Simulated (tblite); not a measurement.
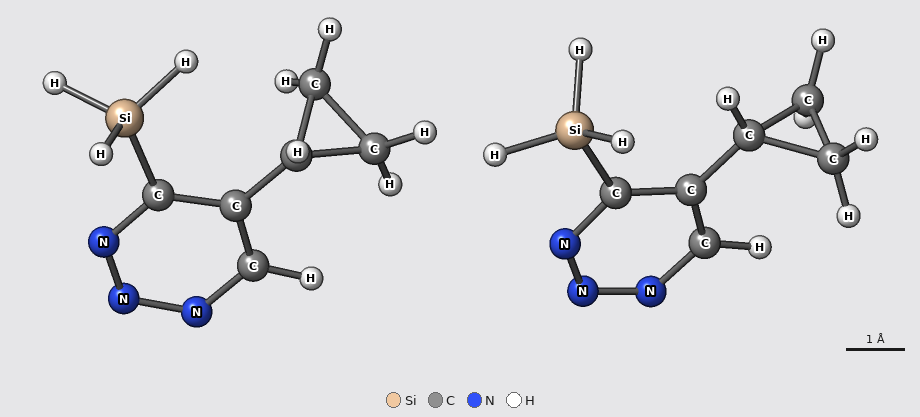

Two geometries of C₆H₉N₃Si, drawn at one scale. One is the start of a relaxation, the other its converged end. Style: ball-and-stick. Shown at a tilt.

Computed with tblite 0.8.0, GFN2-xTB geometry optimisation, gas phase. 

Question: Which one is relaxed?

Answer: The right one is the relaxed one. The largest move after the best rigid fit is that of an H atom, 1.66 Å. By element the largest moves are H 1.66 Å, C 0.72 Å, N 0.45 Å, Si 0.41 Å. Among the contacts that change: C–Si 1.847 → 1.897 Å, N–N 1.333 → 1.290 Å, C–C 1.530 → 1.489 Å, C–H 1.120 → 1.079 Å. Among the angles between lasting bonds that change: H–Si–H 105.4° → 112.3°, C–C–C 114.5° → 120.5°, Si–C–C 122.5° → 126.9°. Among other motions, torsion angles change about C–C by about 55°, C–Si by about 45°. Over 151 geometry steps the energy falls by 11.4 kcal/mol. The run took 1.3 s on 1 thread of Arm Neoverse V1, with other jobs on the host.
